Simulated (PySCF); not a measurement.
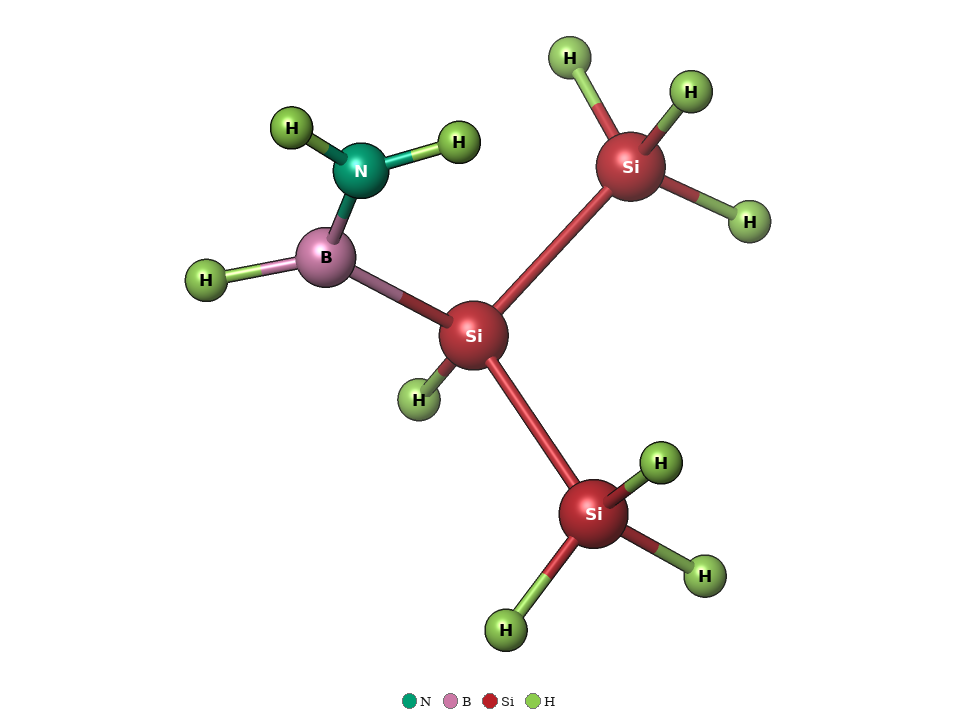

Computed geometry: GFN2-xTB optimisation. No frequency run is at hand to confirm it as a minimum. Level of theory: CAM-B3LYP/def2-SVPD, gas phase (PySCF 2.14.0). Excitations: vertical, linear response.

What does the calculation give?

The species is BH₁₀NSi₃ (`NB[SiH]([SiH3])[SiH3]`).
- dipole moment: 2.26 D
- HOMO energy (Kohn–Sham orbital): −9.14 eV
- LUMO energy (Kohn–Sham orbital): 0.06 eV
- HOMO–LUMO gap: 9.19 eV
- mean static polarisability: 112.8 bohr³
- lowest vertical singlet excitation: 5.60 eV
- its oscillator strength: 0.017
- brightest of the 8 lowest singlets: 7.17 eV
- its oscillator strength: 0.25

The geometry is semi-empirical. Around B, Si such bond lengths and angles can be off by a tenth of an ångström or more and by several degrees, and values that hang on the shape move with them.

Cost: the TDDFT CAM-B3LYP/def2-SVPD run behind this (15 atoms in its input) took 51 s (wall time) on one thread of Arm Neoverse V1, with a peak memory of 0.88 GiB. The host was shared with other jobs.
